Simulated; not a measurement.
## Geometry relaxation of CH3FOSi

CH3FOSi, computed with r2SCAN/def2-SVP, RKS.

Figures and captions count atoms from 1; the log counts them from 0 in places.

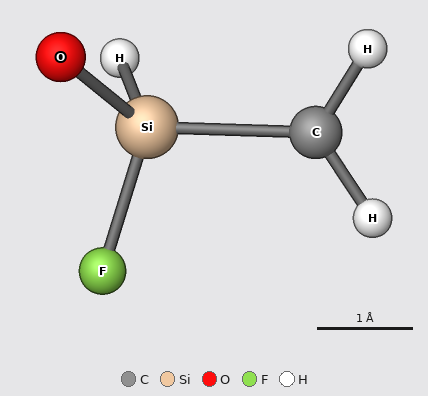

*The input geometry (ball-and-stick view, seen at a tilt).*

Bond lengths as drawn: C–H 1.09 Å, C–Si 1.83 Å, F–Si 1.60 Å, H–Si 1.48 Å and O–Si 1.63 Å.

Key numbers

| quantity | value |
| --- | --- |
| outcome | converged |
| total energy | −504.110746 hartree |
| basis functions | 75 |
| largest force | 0.004 eV/Å |
| SCF solution under orbital rotations | stable |
| dipole moment | 1.92 D |
| hardware | 1 thread of Intel Xeon @ 2.50GHz (Skylake/Cascade Lake), 32 GiB of memory available, shared host |
| wall time | 57 s |
| peak memory | 0.17 GiB |

The input
```yaml
crystal:
  periodic: [false, false, false]
  atoms:
    - symbol: C
      position_ang: [-1.137900, 0.500400, 0.212700]
    - symbol: Si
      position_ang: [0.368300, -0.275300, -0.483200]
    - symbol: O
      position_ang: [1.355200, -0.875000, 0.671700]
    - symbol: F
      position_ang: [1.114500, 0.855100, -1.332300]
    - symbol: H
      position_ang: [-1.496300, 1.474500, -0.105100]
    - symbol: H
      position_ang: [-1.767700, -0.003400, 0.939800]
    - symbol: H
      position_ang: [0.102300, -1.410300, -1.389200]
basis:
  gaussian: {orbitals: def2-SVP}
relax: {}
hamiltonian: {xc: {name: r2SCAN}}
```

Launch command:
```bash
dft run run.yaml --threads 1 --pin off --max-ram 3480MiB --events-out events.jsonl --progress --plain --runs-dir runs
```

What the program printed
```
The last accepted step is kept in runs//last_step.txt (removed where the run ends without a failure and the disk answers)
Functional definition: r2SCAN
  name "r2SCAN"
  parameter k0 = 0.174
  parameter k1 = 0.065
  parameter a1 = 4.9479
  exchange = r2scan_x(k0 = k0, k1 = k1, a1 = a1)
  correlation = r2scan_c
819 factors; their error is unknown
mean field evaluation 1: about -13704.1131 eV, gradient 6.9e1 eV
mean field evaluation 2: about -13454.6755 eV, gradient 2.1e2 eV
mean field evaluation 4: about -13686.7857 eV, gradient 8.9e1 eV
mean field evaluation 8: about -13710.5424 eV, gradient 3.8e1 eV
mean field evaluation 16: about -13714.7040 eV, gradient 3.5e-3 eV
mean field evaluation 32: about -13714.3487 eV, gradient 5.0e0 eV
mean field -13714.70398336 eV, -504.0060752281 hartree, gradient 5.0e-5 eV, S^2 0.000000; 4 other end points of the search recorded, 0 dependent functions left out
the calculation of the forces begins
reference -13714.70399106 eV, -504.0060755112 hartree; 20, 20 occupied and 55, 55 virtual orbitals, 819 factors
relax step   1: F+E_penalty+E_count = -13714.70398336 eV  Δ(F+E_penalty+E_count) = +0.000e0 eV  max|allowed force component| = 2.215e0 eV/Å  Δτ_max = 0.0000 Å  (159 SCF iters, accepted)
these checks for a lower state are left out or cut short: starts, cluster_reference, orbital_swaps, neighbouring_geometries, increment
819 factors; their error is unknown
mean field -13715.20081048 eV, -504.0243332881 hartree, gradient 1.2e-5 eV, S^2 0.000000; 0 other end points of the search recorded, 0 dependent functions left out
[... from here on the field's lines of each further geometry are left out, up to the last ...]
relax step   2: F+E_penalty+E_count = -13715.20081048 eV  Δ(F+E_penalty+E_count) = -4.968e-1 eV  max|allowed force component| = 1.748e0 eV/Å  Δτ_max = 0.1903 Å  (37 SCF iters, accepted)
relax step   3: F+E_penalty+E_count = -13715.57572883 eV  Δ(F+E_penalty+E_count) = -3.749e-1 eV  max|allowed force component| = 1.846e0 eV/Å  Δτ_max = 0.1949 Å  (37 SCF iters, accepted)
relax step   4: F+E_penalty+E_count = -13715.96414832 eV  Δ(F+E_penalty+E_count) = -3.884e-1 eV  max|allowed force component| = 1.651e0 eV/Å  Δτ_max = 0.1949 Å  (31 SCF iters, accepted)
relax step   5: F+E_penalty+E_count = -13716.41035742 eV  Δ(F+E_penalty+E_count) = -4.462e-1 eV  max|allowed force component| = 1.462e0 eV/Å  Δτ_max = 0.1967 Å  (34 SCF iters, accepted)
relax step   6: F+E_penalty+E_count = -13716.88849438 eV  Δ(F+E_penalty+E_count) = -4.781e-1 eV  max|allowed force component| = 1.438e0 eV/Å  Δτ_max = 0.1949 Å  (34 SCF iters, accepted)
relax step   7: F+E_penalty+E_count = -13717.34576126 eV  Δ(F+E_penalty+E_count) = -4.573e-1 eV  max|allowed force component| = 9.622e-1 eV/Å  Δτ_max = 0.1949 Å  (34 SCF iters, accepted)
relax step   8: F+E_penalty+E_count = -13717.18900720 eV  Δ(F+E_penalty+E_count) = +1.568e-1 eV  max|allowed force component| = 4.393e0 eV/Å  Δτ_max = 0.1951 Å  (34 SCF iters, rejected (line search))
relax step   9: F+E_penalty+E_count = -13717.52339951 eV  Δ(F+E_penalty+E_count) = -1.776e-1 eV  max|allowed force component| = 7.237e-1 eV/Å  Δτ_max = 0.0972 Å  (35 SCF iters, accepted)
relax step  10: F+E_penalty+E_count = -13717.54626770 eV  Δ(F+E_penalty+E_count) = -2.287e-2 eV  max|allowed force component| = 2.653e-1 eV/Å  Δτ_max = 0.0368 Å  (30 SCF iters, accepted)
relax step  11: F+E_penalty+E_count = -13717.54319604 eV  Δ(F+E_penalty+E_count) = +3.072e-3 eV  max|allowed force component| = 1.574e-1 eV/Å  Δτ_max = 0.0744 Å  (29 SCF iters, rejected (line search))
relax step  12: F+E_penalty+E_count = -13717.55173480 eV  Δ(F+E_penalty+E_count) = -5.467e-3 eV  max|allowed force component| = 7.062e-2 eV/Å  Δτ_max = 0.0310 Å  (30 SCF iters, accepted)
relax step  13: F+E_penalty+E_count = -13717.55208121 eV  Δ(F+E_penalty+E_count) = -3.464e-4 eV  max|allowed force component| = 2.592e-2 eV/Å  Δτ_max = 0.0047 Å  (30 SCF iters, accepted)
relax step  14: F+E_penalty+E_count = -13717.55213134 eV  Δ(F+E_penalty+E_count) = -5.012e-5 eV  max|allowed force component| = 2.775e-2 eV/Å  Δτ_max = 0.0071 Å  (31 SCF iters, accepted)
the calculation of the forces begins
reference -13717.55221444 eV, -504.1107457897 hartree; 20, 20 occupied and 55, 55 virtual orbitals, 819 factors
relax step  15: F+E_penalty+E_count = -13717.55220647 eV  Δ(F+E_penalty+E_count) = -7.514e-5 eV  max|allowed force component| = 3.638e-3 eV/Å  Δτ_max = 0.0040 Å  (30 SCF iters, accepted)
819 factors; their error is unknown
mean field evaluation 160: about -13717.6085 eV, gradient 3.6e-2 eV
```

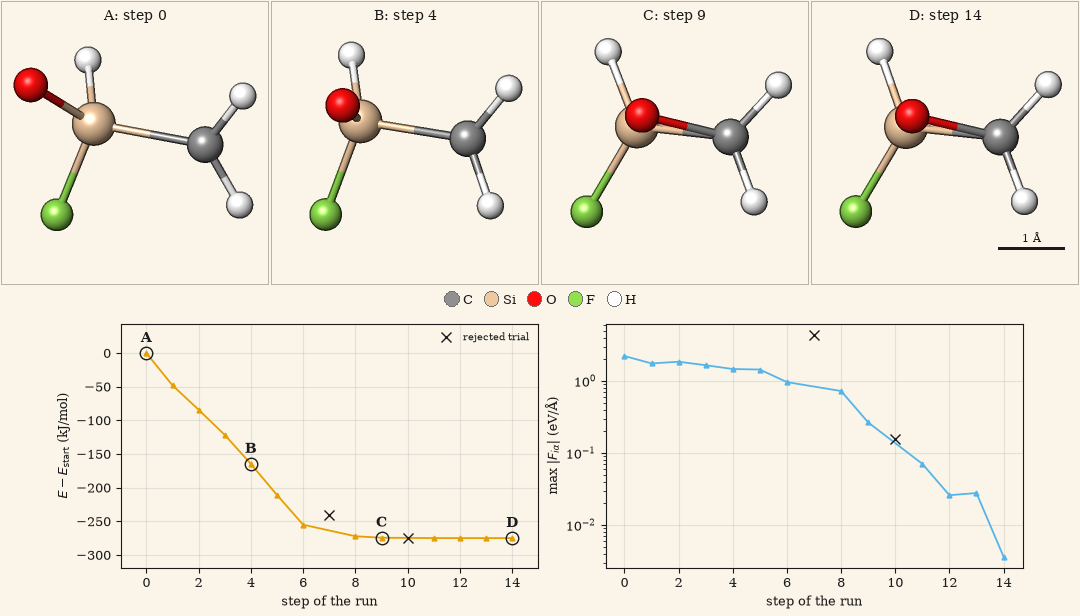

*Frames of the relaxation (ball-and-stick view, seen at a tilt) above the curves, on which the letters mark them (the first geometry is step 0 here and step 1 in the log).*

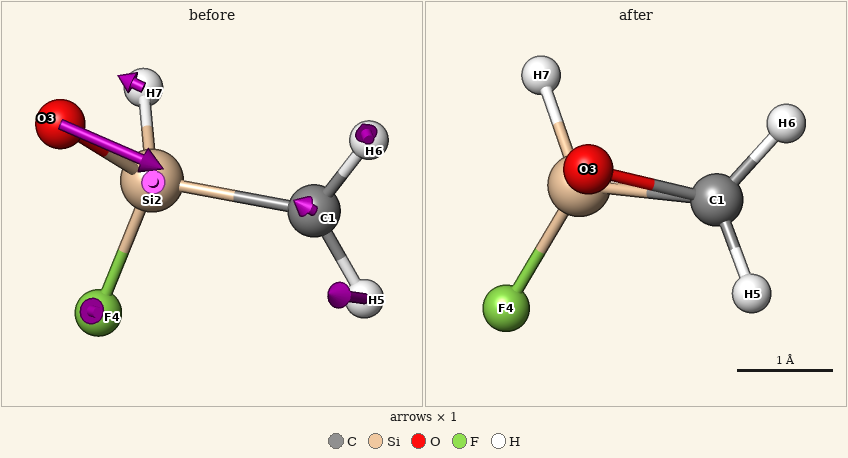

*Before (left) and after (right) the relaxation, at one scale (ball-and-stick view, seen at a tilt). The pink arrows give the displacements, at true length.*

The largest move after the best rigid fit is that of O3, 1.20 Å. Largest moves by element: O 1.20 Å, H 0.78 Å, F 0.41 Å, Si 0.34 Å, C 0.29 Å. Distances before and after: C1–O3 2.884 → 1.507 Å, Si2–O3 1.633 → 1.662 Å, C1–Si2 1.832 → 1.805 Å, Si2–F4 1.599 → 1.615 Å. New bonds form: C1–O3 (2.88 → 1.51 Å). Among the angles that change: C1–Si2–O3 112.6° → 51.3°, C1–Si2–F4 106.6° → 121.6°, O3–Si2–H7 105.1° → 119.3°. Over 14 geometry steps the energy falls by 274.8 kJ/mol. Largest force component: 2.2 eV/Å at the start, 0.0036 eV/Å at the end. The line search rejected the trial steps at points 7, 10 (counted from 0) and went back. (Atoms are counted from 1 in the order of the input.)

```
mean field -13717.55220647 eV, -504.1107454971 hartree, gradient 2.2e-5 eV, S^2 0.000000; 1 other end points of the search recorded, 0 dependent functions left out
the calculation of the forces begins
reference -13717.55221444 eV, -504.1107457897 hartree; 20, 20 occupied and 55, 55 virtual orbitals, 819 factors
Total energy: -13717.55221444 eV, -504.1107457897 hartree
Atom 0 at    -0.903626     0.364644     0.378231 Å, force     0.002485     0.001422    -0.002088 eV/Å
Atom 1 at     0.278493    -0.272512    -0.828381 Å, force     0.001252    -0.001171    -0.000097 eV/Å
Atom 2 at     0.432970    -0.170706     0.823026 Å, force    -0.003638     0.000472     0.000053 eV/Å
Atom 3 at     1.187544     0.715680    -1.724894 Å, force     0.000348     0.000366    -0.000095 eV/Å
Atom 4 at    -1.001886     1.444118     0.563808 Å, force     0.000275    -0.000684    -0.000554 eV/Å
Atom 5 at    -1.746735    -0.218766     0.775087 Å, force     0.000441    -0.001960     0.002266 eV/Å
Atom 6 at     0.291641    -1.596457    -1.472477 Å, force    -0.001162     0.001555     0.000516 eV/Å
Dipole moment:    -0.323951    -0.122666    -0.201073 e Å
```

Trajectory as extended XYZ (Å, eV, eV/Å), 15 frames, from step=1 to step=15
```
7
Properties=species:S:1:pos:R:3:forces:R:3 step=1 energy=-13714.70398
C    -1.1379    0.5004    0.2127   -0.0871  -0.6284  -0.1732
Si    0.3683   -0.2753   -0.4832    1.8675  -2.2154   0.0105
O     1.3552   -0.8750    0.6717   -1.1174   1.1936   0.6225
F     1.1145    0.8551   -1.3323    0.0481   0.9449  -0.6961
H    -1.4963    1.4745   -0.1051    0.1950   0.7609   0.4142
H    -1.7677   -0.0034    0.9398   -0.2246  -0.1524   0.3483
H     0.1023   -1.4103   -1.3892   -0.6814   0.0968  -0.5262
7
Properties=species:S:1:pos:R:3:forces:R:3 step=2 energy=-13715.20081
C    -1.1577    0.4243    0.1332    0.0953   0.7995   0.7404
Si    0.3954   -0.3277   -0.5334    1.4335  -1.3855   0.5326
O     1.2834   -0.7439    0.7895   -1.7476   1.0369  -0.7129
F     1.0945    0.8645   -1.3634   -0.0178   0.3436  -0.5010
H    -1.3943    1.5177    0.0013    0.3887  -0.6889   0.3141
H    -1.7467   -0.0294    0.9437   -0.1430  -0.1520  -0.1895
H     0.0638   -1.4395   -1.4564   -0.0091   0.0464  -0.1837
7
Properties=species:S:1:pos:R:3:forces:R:3 step=3 energy=-13715.57573
C    -1.1127    0.4146    0.1572    0.1474   0.3377   0.5649
Si    0.4084   -0.3615   -0.5895    0.7750  -0.2260   1.3577
O     1.1608   -0.6133    0.8662   -1.8463   0.7954  -1.5360
F     1.0794    0.8554   -1.4269    0.0007  -0.1280  -0.3656
H    -1.3021    1.5267    0.1053    0.4982  -0.7855   0.3410
H    -1.7659   -0.0774    0.9061    0.1965   0.0103  -0.3126
H     0.0705   -1.4784   -1.5041    0.2285  -0.0038  -0.0493
7
Properties=species:S:1:pos:R:3:forces:R:3 step=4 energy=-13715.96415
C    -1.0893    0.4025    0.1749    0.6052  -0.1728   0.4335
Si    0.3986   -0.3627   -0.6318    0.2267   0.2184   1.1603
O     1.0017   -0.5049    0.8970   -1.6506   0.6934  -1.4699
F     1.0858    0.8351   -1.4890    0.0015  -0.2832  -0.2256
H    -1.2142    1.5082    0.1976    0.4040  -0.3502   0.3296
H    -1.7513   -0.1093    0.8938    0.1319  -0.0496  -0.2150
H     0.1071   -1.5030   -1.5281    0.2812  -0.0560  -0.0129
7
Properties=species:S:1:pos:R:3:forces:R:3 step=5 energy=-13716.41036
C    -1.0428    0.3894    0.2176    0.7782  -0.4896   0.2538
Si    0.3804   -0.3553   -0.6713   -0.2055   0.3679   0.4547
O     0.8330   -0.4038    0.8984   -1.4619   0.7165  -0.8668
F     1.0987    0.8133   -1.5397    0.0456  -0.3007  -0.1726
H    -1.1407    1.4877    0.2696    0.4408  -0.1090   0.4206
H    -1.7382   -0.1401    0.8816    0.1141  -0.1001  -0.1029
H     0.1480   -1.5253   -1.5418    0.2888  -0.0851   0.0133
7
Properties=species:S:1:pos:R:3:forces:R:3 step=6 energy=-13716.88849
C    -1.0007    0.3715    0.2505    1.0070  -0.4187   0.5964
Si    0.3581   -0.3473   -0.7124   -0.3224   0.4155  -0.0746
O     0.6665   -0.3027    0.8917   -1.4378   0.7211  -0.6340
F     1.1137    0.7928   -1.5827    0.0933  -0.3065  -0.1300
H    -1.0665    1.4707    0.3444    0.3567  -0.2352   0.3267
H    -1.7208   -0.1701    0.8733    0.0117  -0.0743  -0.1511
H     0.1881   -1.5489   -1.5504    0.2915  -0.1019   0.0666
7
Properties=species:S:1:pos:R:3:forces:R:3 step=7 energy=-13717.34576
C    -0.9570    0.3565    0.2930    0.9622  -0.2126   0.9302
Si    0.3274   -0.3346   -0.7586   -0.2410   0.4158  -0.3651
O     0.5018   -0.2005    0.8711   -0.8488   0.3244  -0.5010
F     1.1337    0.7689   -1.6277    0.1021  -0.2829  -0.0724
H    -0.9918    1.4520    0.4290   -0.0180  -0.2405   0.0788
H    -1.7118   -0.2001    0.8582   -0.1917   0.0541  -0.2363
H     0.2361   -1.5761   -1.5507    0.2352  -0.0583   0.1658
7
Properties=species:S:1:pos:R:3:forces:R:3 step=8 energy=-13717.18901 accepted=F
C    -0.8603    0.3382    0.4193   -3.9185   1.3779  -1.1577
Si    0.2675   -0.2994   -0.8341   -0.2102   0.2519  -0.6016
O     0.3382   -0.1033    0.8283    4.3927  -2.0150   1.3920
F     1.1779    0.7317   -1.6915    0.0282  -0.1615   0.1171
H    -0.9480    1.4334    0.5132   -0.5125   0.1127  -0.0095
H    -1.7383   -0.2270    0.8113    0.1039   0.3309  -0.1152
H     0.3013   -1.6075   -1.5321    0.1163   0.1030   0.3749
7
Properties=species:S:1:pos:R:3:forces:R:3 step=9 energy=-13717.52340
C    -0.9249    0.3666    0.3774    0.7237  -0.1993  -0.1871
Si    0.2738   -0.2995   -0.8128   -0.0471   0.3223  -0.1667
O     0.4638   -0.1753    0.8184   -0.6160   0.1312   0.2515
F     1.1709    0.7200   -1.6881   -0.0132  -0.0171  -0.1031
H    -0.9941    1.4556    0.5261   -0.0162  -0.1211   0.0711
H    -1.7564   -0.2081    0.8024    0.0186  -0.0152   0.0886
H     0.3053   -1.5932   -1.5090   -0.0498  -0.1007   0.0458
7
Properties=species:S:1:pos:R:3:forces:R:3 step=10 energy=-13717.54627
C    -0.9048    0.3633    0.3760   -0.0573  -0.0932   0.1292
Si    0.2619   -0.2802   -0.8393    0.1277  -0.0124   0.2653
O     0.4287   -0.1859    0.8155   -0.0906   0.0876  -0.1203
F     1.1812    0.7232   -1.7014    0.0420   0.0807  -0.1489
H    -0.9972    1.4467    0.5409    0.0481   0.0186   0.0303
H    -1.7449   -0.2033    0.8046   -0.0101   0.0059  -0.0906
H     0.3135   -1.5978   -1.4819   -0.0599  -0.0873  -0.0651
7
Properties=species:S:1:pos:R:3:forces:R:3 step=11 energy=-13717.54320 accepted=F
C    -0.8932    0.3770    0.3807   -0.0409  -0.0337  -0.1574
Si    0.2853   -0.2787   -0.8254   -0.1534   0.1176   0.0065
O     0.4430   -0.1505    0.8231    0.0231  -0.1207   0.0987
F     1.1857    0.7096   -1.7256    0.0981  -0.0051  -0.0862
H    -1.0199    1.4494    0.5961    0.0665  -0.0487  -0.0936
H    -1.7361   -0.2303    0.7358   -0.0274  -0.0312   0.1556
H     0.2736   -1.6104   -1.4704    0.0341   0.1218   0.0763
7
Properties=species:S:1:pos:R:3:forces:R:3 step=12 energy=-13717.55173
C    -0.9015    0.3655    0.3789   -0.0475  -0.0343  -0.0105
Si    0.2763   -0.2764   -0.8302   -0.0072   0.0319   0.0706
O     0.4345   -0.1684    0.8216   -0.0068  -0.0164  -0.0077
F     1.1872    0.7176   -1.7163    0.0241   0.0077  -0.0557
H    -1.0043    1.4457    0.5596    0.0196  -0.0090   0.0011
H    -1.7442   -0.2188    0.7777    0.0170   0.0150  -0.0024
H     0.2904   -1.5993   -1.4767    0.0009   0.0051   0.0046
7
Properties=species:S:1:pos:R:3:forces:R:3 step=13 energy=-13717.55208
C    -0.9031    0.3650    0.3781   -0.0139  -0.0080  -0.0046
Si    0.2777   -0.2745   -0.8291   -0.0012   0.0259   0.0220
O     0.4338   -0.1678    0.8221    0.0008  -0.0210   0.0038
F     1.1885    0.7162   -1.7206    0.0047  -0.0039  -0.0226
H    -1.0032    1.4446    0.5625    0.0021  -0.0048  -0.0055
H    -1.7451   -0.2196    0.7763    0.0052   0.0060   0.0012
H     0.2898   -1.5979   -1.4749    0.0023   0.0057   0.0055
7
Properties=species:S:1:pos:R:3:forces:R:3 step=14 energy=-13717.55213
C    -0.9036    0.3641    0.3781   -0.0074   0.0008   0.0002
Si    0.2791   -0.2723   -0.8279   -0.0156  -0.0278  -0.0146
O     0.4310   -0.1741    0.8236    0.0188   0.0161   0.0087
F     1.1851    0.7174   -1.7254    0.0100   0.0065   0.0029
H    -0.9998    1.4441    0.5613    0.0007   0.0020   0.0090
H    -1.7473   -0.2170    0.7768   -0.0059  -0.0019  -0.0063
H     0.2939   -1.5962   -1.4722   -0.0006   0.0042   0.0001
7
Properties=species:S:1:pos:R:3:forces:R:3 step=15 energy=-13717.55221
C    -0.9036    0.3646    0.3782    0.0025   0.0014  -0.0021
Si    0.2785   -0.2725   -0.8284    0.0013  -0.0012  -0.0001
O     0.4330   -0.1707    0.8230   -0.0036   0.0005   0.0001
F     1.1875    0.7157   -1.7249    0.0003   0.0004  -0.0001
H    -1.0019    1.4441    0.5638    0.0003  -0.0007  -0.0006
H    -1.7467   -0.2188    0.7751    0.0004  -0.0020   0.0023
H     0.2916   -1.5965   -1.4725   -0.0012   0.0016   0.0005
```

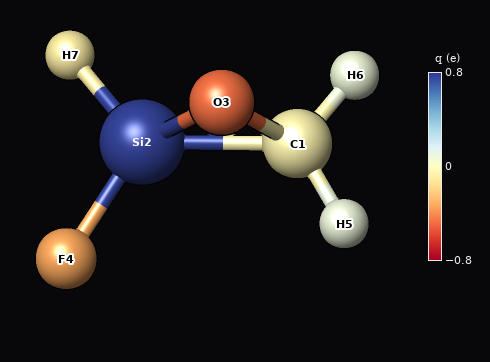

*Mulliken charges, as the colour of each atom (ball-and-stick view, seen at a tilt; atoms are numbered from 1 in the order of the input).*

By element: C −0.05, Si +0.76, O −0.46, F −0.33 and H −0.09 to +0.09 e.
